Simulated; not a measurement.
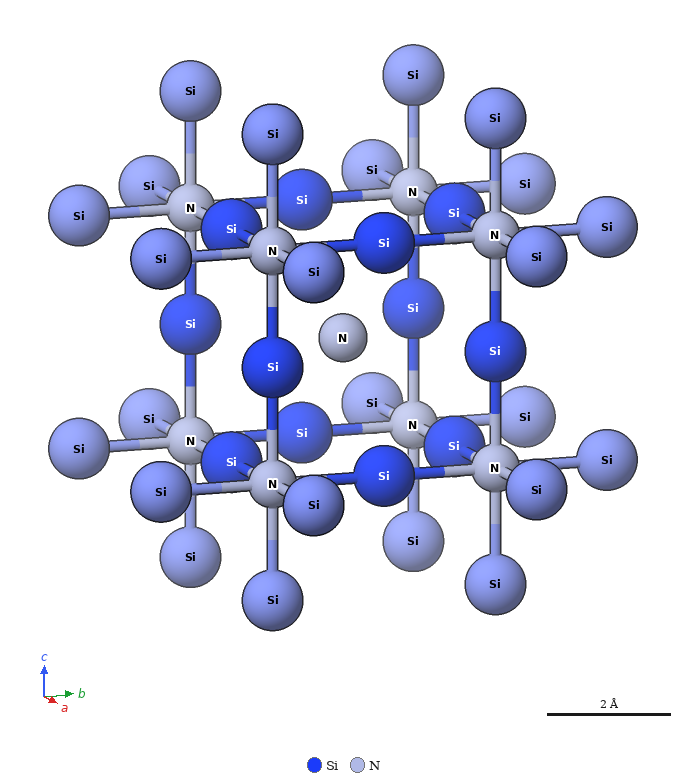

Fig. 1: The structure as given in the input (ball-and-stick view of the cell of the calculation, seen slightly off an axis; neighbours outside the cell are drawn fainter). An atom can appear more than once, as a periodic image.

Run report: Si₃N₂, single-point calculation

System: Si₃N₂ (Pm-3m, 5 atoms in the cell).
Method: DFT PBE, scalar-relativistic, plane waves, PAW, no spin polarisation.

The structure was made by a generator, so it may or may not be a known phase.

## Input file
```yaml
crystal:
  lattice:
    - [3.89113556, 0.0, 0.0]
    - [0.0, 3.89113556, 0.0]
    - [0.0, 0.0, 3.89113556]
  atoms:
    - { symbol: Si, position: [0.5, 0.0, 0.0] }
    - { symbol: Si, position: [0.0, 0.5, 0.0] }
    - { symbol: Si, position: [0.0, 0.0, 0.5] }
    - { symbol: "N", position: [0.0, 0.0, 0.0] }
    - { symbol: "N", position: [0.5, 0.5, 0.5] }
basis:
  ecutwfc: 420
kpoints:
  mp_grid: { grid: [4, 4, 4] }
hamiltonian:
  xc: pbe
scf:
  occupations: { method: gaussian, width: 0.1 }
  lower_state_search: "off"
output:
  forces: true
  stress: true
  eigenvalues: true
```

Hardware: 1 thread of AMD EPYC (Zen 5), 16 GiB of memory available, shared host.

Run as:
```bash
dft run input.yaml --threads 1 --pin off --max-ram 2560MiB --backend cpu --events-out ev --progress --plain --runs-dir out
```

## What the program printed
```
Engine: dft, x86_64-unknown-linux-gnu
Pseudopotentials: kind: paw
Pseudopotential: Si, paw, valence charge 4, recommended cutoff 420 eV (normal), Si.paw
Pseudopotential: N, paw, valence charge 5, recommended cutoff 420 eV (normal), N.paw
Functional definition: PBE
  parameter kappa = 0.804
  parameter beta = 0.06672455060314922
  exchange = pbe_x(kappa = kappa, mu = beta*pi^2/3)
  correlation = pbe_c(beta = beta)
Crystal: 5 atoms, lattice volume = 58.915 Å³
Basis set: ecut = 420 eV, 1189 PW (Γ), exchange–correlation on 54×54×54 points (8 copies of the dense FFT grid, shifted against one another)
Bands: 16, of which v1, the nominal top of the filled ones, is band 11 counted from 1 (10 counted from 0)
Symmetry: 48 space group operations
Space group: Pm-3m (ITA 221), of the structure as read, at distance tolerance 3.9e-5 Å
k-points: 10 of 64
Non-local potential: Si, projectors of the file, l = 0: 2, l = 1: 2, l = 2: 2
Non-local potential: N, projectors of the file, l = 0: 2, l = 1: 2, l = 2: 1
PAW form: soft (Blöchl's): semilocal exchange-correlation on the pseudo side does not see the compensation charge
PAW one-centre angular grid: Si, 110 points (default); XC on 64 Gauss nodes
PAW one-centre angular grid: N, 110 points (default); XC on 64 Gauss nodes
Initial density: superposition of atomic densities (neutral atoms: chi_scale 0, normalization atom), corrected by the library's trained network
Initial wavefunctions: pseudopotential atomic-orbital guess
Functional: x = pbe(κ = 0.804, μ = 0.2195149727645171), c = pbe(β = 0.06672455060314922)
SCF iter   1: F=—  HF=-2667.542228 eV  |F-HF|=—  |Δ(HF+E_count)|=         —  Δρ=2.05e-2  dr2=4.29e-1  ethr=1.77e-3  ⟨swp⟩=5.5  Hψ=911  notcnv=0
preconditioner: auto → Kerker (q_TF=auto, 2.315 Å⁻¹)  [metal: Δε(μ)=0.071 eV  Ē_g=9.584 eV  σ=0.100 eV  W_gap=0.36  n_scr=18 (ndim 8)  ℏωp=22.7 eV  f_vac=0.000  D(μ)=4.08/eV (n_scr^D=32)]
SCF iter   2: F=—  HF=-2667.500455 eV  |F-HF|=—  |Δ(HF+E_count)|=   4.18e-2  Δρ=9.81e-3  dr2=1.10e-1  ethr=1.77e-3  ⟨swp⟩=1.3  Hψ=245  notcnv=0
SCF iter   3: F=—  HF=-2667.488332 eV  |F-HF|=—  |Δ(HF+E_count)|=   1.21e-2  Δρ=1.19e-3  dr2=6.49e-4  ethr=5.00e-4  ⟨swp⟩=1.5  Hψ=160  notcnv=0  defer=4
SCF iter   4: F=—  HF=-2667.488173 eV  |F-HF|=—  |Δ(HF+E_count)|=   1.59e-4  Δρ=2.96e-4  dr2=1.31e-4  ethr=2.95e-6  ⟨swp⟩=2.0  Hψ=258  notcnv=0  defer=4
SCF iter   5: F=—  HF=-2667.488156 eV  |F-HF|=—  |Δ(HF+E_count)|=   1.76e-5  Δρ=5.55e-5  dr2=3.18e-6  ethr=5.95e-7  ⟨swp⟩=1.4  Hψ=159  notcnv=0  defer=4
SCF iter   6: F=—  HF=-2667.488307 eV  |F-HF|=—  |Δ(HF+E_count)|=   1.51e-4  Δρ=1.74e-5  dr2=2.37e-7  ethr=1.45e-8  ⟨swp⟩=2.2  Hψ=249  notcnv=0  defer=4
SCF iter   7: F=-2667.488307 eV  HF=-2667.488307 eV  |F-HF|=1.23e-9  |Δ(HF+E_count)|=   9.41e-9  Δρ=1.54e-6  dr2=2.29e-9  ethr=4.55e-10  ⟨swp⟩=7.1  Hψ=635  notcnv=0
SCF 1 converged in 7 iterations: F = -2667.488307 eV  dr2 = 2.29e-9
  greatest PAW one-centre occupation: 0.861 electrons in one spin orbital (limit 2), on the N atom at site 4 (counted from 0), in its partial waves of l = 0
```

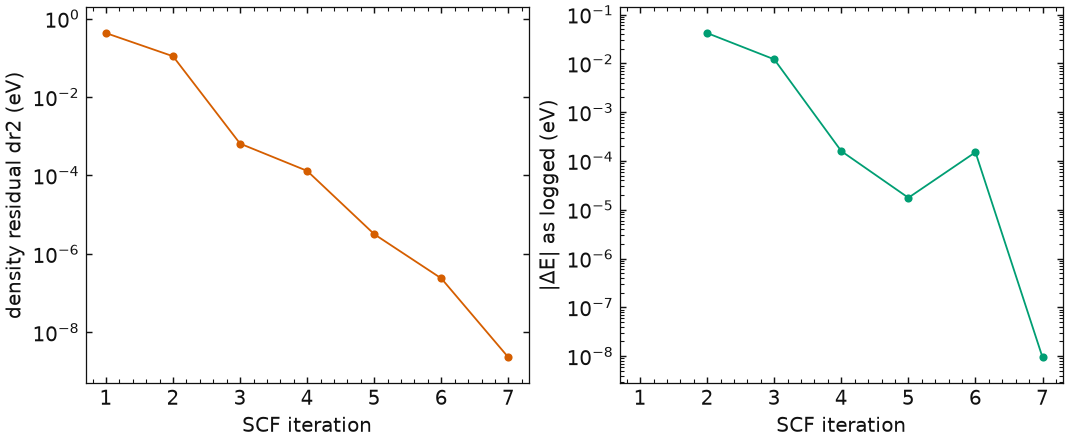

Fig. 2: Convergence of the self-consistent field: density residual dr2 and size of the energy change against the SCF iteration. The residual falls at every step.

```
SCF converged after 7 iterations
Free energy (F): -2667.488307 eV
Harris-Foulkes:  -2667.488307 eV  (|F-HF|=1.23e-9)
Internal energy: -2667.470241 eV  (E = F + TS)
E sigma→0 (E₀):  -2667.479274 eV
Entropy (-TS):   -0.018066 eV (-3.613 meV/atom)
Fermi energy:    10.184747 eV
--- Per-component energies (eV) ---
  E_band       = 60.676015
  E_kinetic    = 378.786439
  E_local      = -446.480186  (includes V_loc(G=0)·N_el)
  E_nonlocal   = 173.194158
  E_hartree    = 145.550354
  E_xc         = -287.631681
  E_vxc        = -295.172730  (∫ρ·V_xc dr)
  E_paw        = -1788.092786  (= ΣΔE_a)
  E_vpaw       = -40.752566  (= ΣTr[D̂ρ^β])
  E_aug_tail   = 0.000185  (compensation charges beyond the density's cutoff)
  E_ewald      = -842.796725
  E_smearing   = -0.018066  (= −TS)
  E_closure    = 0.000000  (closes the sum)
  Σ components = -2667.488307   (vs F -2667.488307, Δ=0.00e0)
--- Forces (eV/Å), atoms counted from 1 ---
  atom   1  Si     0.00000000     0.00000000     0.00000000
  atom   2  Si    -0.00000000     0.00000000    -0.00000000
  atom   3  Si    -0.00000000     0.00000000    -0.00000000
  atom   4  N     -0.00000000     0.00000000     0.00000000
  atom   5  N      0.00000000    -0.00000000    -0.00000000
  max |Σ_I F_I| component: 1.92e-29 eV/Å
--- Stress (GPa, compression-positive) ---
       15.677840      -0.000000       0.000000
       -0.000000      15.677840       0.000000
        0.000000       0.000000      15.677840
  P = ⅓ Tr σ = 15.6778 GPa (156.778 kbar)
--- Band table (eV; the first three rows and the last of 10) ---
  k-point 0: bands = ["-9.5474", "-3.7294", "1.0577", "1.0577", "1.0577", "4.5576", "5.8161", "5.8161", "7.4369", "7.4369", "7.4369", "13.6311", "13.6311", "13.6311", "14.2797", "14.2797"]
  k-point 1: bands = ["-9.3493", "-3.9459", "0.1833", "1.2430", "1.2430", "3.6064", "6.2482", "7.0969", "7.0969", "7.5861", "9.0958", "11.5784", "12.1332", "12.1332", "13.4950", "13.5236"]
  k-point 2: bands = ["-9.1216", "-4.2703", "-0.1904", "1.4548", "1.4548", "2.7798", "6.6610", "6.6610", "6.9082", "9.4228", "9.9856", "10.6051", "12.0847", "12.0847", "12.5417", "12.5417"]
  k-point 9: bands = ["-8.5010", "-3.2418", "-0.5645", "-0.5645", "-0.5645", "3.8733", "3.8733", "3.8733", "10.6058", "10.6058", "10.6058", "11.8267", "11.8267", "11.8267", "14.3213", "16.4408"]
```

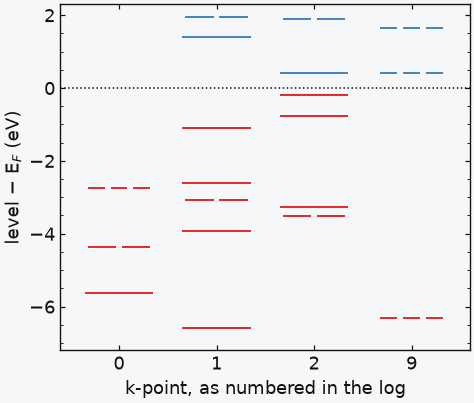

Fig. 3: Kohn–Sham levels near the Fermi level (dotted) at the few k-points that the log prints; levels within 0.02 eV of each other stand side by side. The system is metallic on the full mesh.

## Results in brief

| quantity | value |
| --- | --- |
| outcome | converged |
| space group (tolerance 0.01 Å) | Pm-3m (221) |
| electrons treated | 22 |
| free energy | −2667.4883 eV |
| Fermi energy | 10.185 eV |
| gap on the k-point mesh | none (metallic) |
| pressure | 15.68 GPa |
| largest force (length of the vector) | under 0.001 eV/Å |
| peak memory | 0.32 GiB |

## Remarks

The cell is under a pressure of 15.7 GPa at this level, so it is not at its equilibrium volume.

Run time: the PBE single point behind this (5 atoms in its input) took 0.35 s of wall time on one thread of AMD EPYC 9R45 (Zen 5). The machine was shared, and the program was a development build.
